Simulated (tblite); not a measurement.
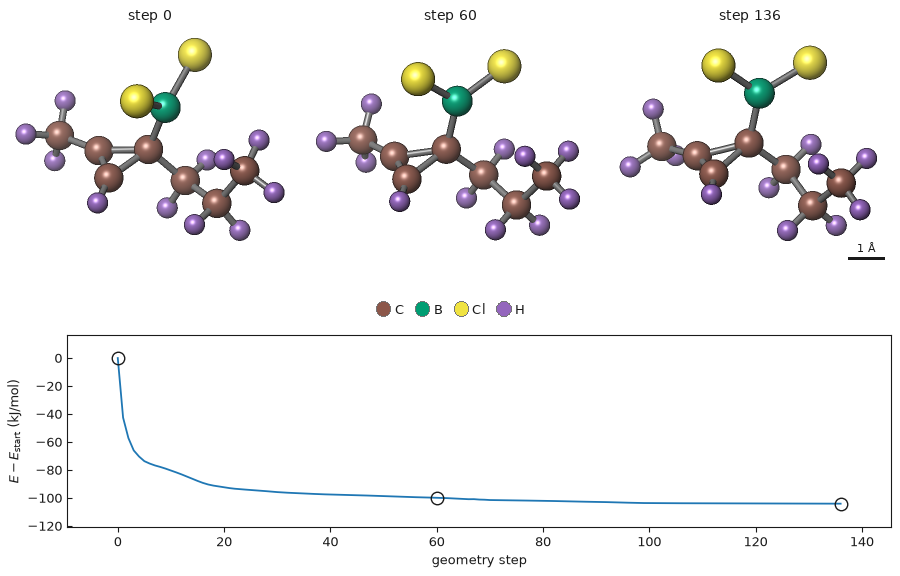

Frames of a relaxation of C₇H₁₁BCl₂, marked on the history of the run. Style: ball-and-stick. Shown at a tilt.

Computed with tblite, GFN2-xTB geometry optimisation, gas phase. 

What happens along the run?

The energy falls by 104.1 kJ/mol in 136 geometry steps. The atom that moves furthest after the best rigid fit is a Cl atom (1.44 Å). By element the largest moves are Cl 1.44 Å, H 0.96 Å, B 0.50 Å, C 0.37 Å. Near-neighbour distances that change, for instance: B–Cl 1.869 → 1.724 Å, B–Cl 1.855 → 1.737 Å, C–C 1.485 → 1.543 Å, C–C 1.344 → 1.287 Å. Bond angles that change, for instance: C–C–C 153.0° → 138.7°, C–C–C 142.8° → 156.0°, C–C–H 147.7° → 140.9°. Among other motions, torsion angles change about C–C by about 40°, C–C by about 30°, C–C by about 25°. The run took 4.8 s on 1 thread of Intel(R) Xeon(R) Processor @ 2.50GHz, with other jobs on the host. From step 0 to 60: a Cl atom moves most (0.99 Å), energy −99.9 kJ/mol. From step 60 to 136: an H atom moves most (0.74 Å), energy −4.22 kJ/mol.
